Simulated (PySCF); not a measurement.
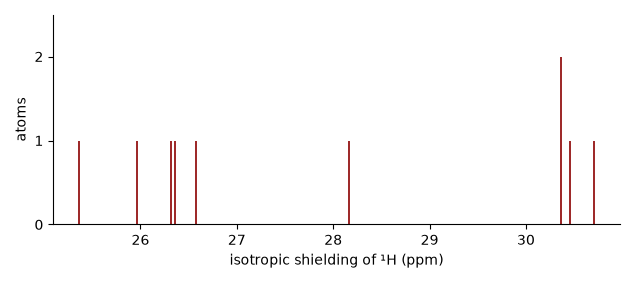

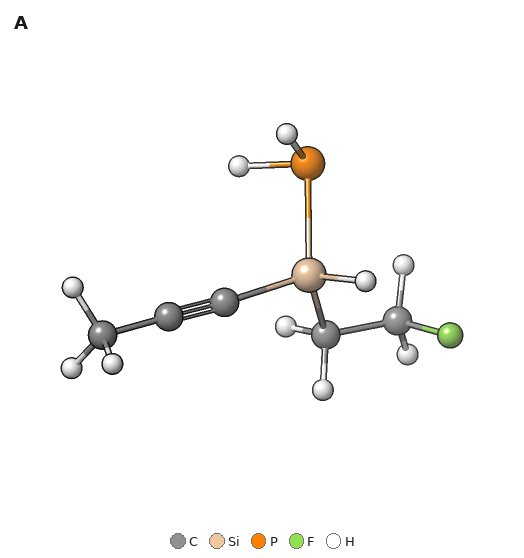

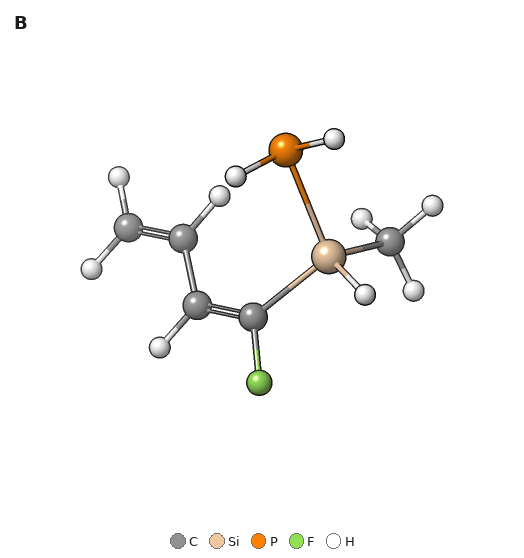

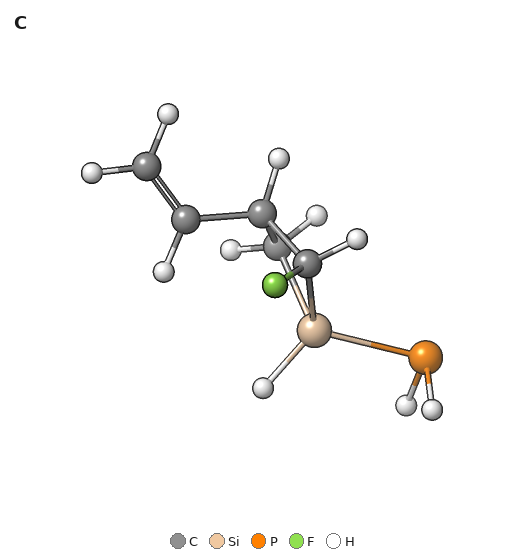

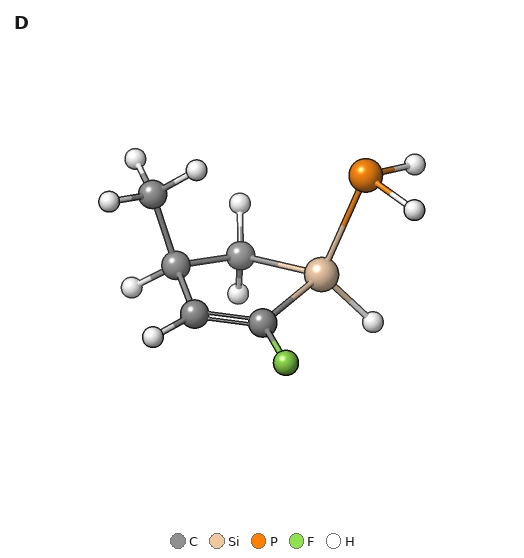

The sticks are computed shieldings of one of the molecules, for one fixed geometry (GFN2-xTB) with near-equal lines merged to their mean. Low shielding means a high chemical shift. Method: GIAO PBE0/pcSseg-1 NMR shielding, non-relativistic, gas phase (PySCF 2.14.0).

**Match the spectrum to a structure.**

C, `C=C[C@@H]1C[Si@@H](P)[C@@H]1F`. Its 10 H atoms give lines at 25.36, 25.96, 26.32, 26.36, 26.57, 28.17, 30.37 (2 atoms), 30.46, 30.71 ppm.

The geometry is semi-empirical. Around P, Si such bond lengths and angles can be off by a tenth of an ångström or more and by several degrees, and values that hang on the shape move with them.

Run times: 4 timed runs behind this (PBE0/pcSseg-1 NMR shielding; inputs of 18 atoms) needed 39 to 48 s of wall time each, on one thread of Arm Neoverse V1. The hosts were shared with other jobs, which can slow a run.
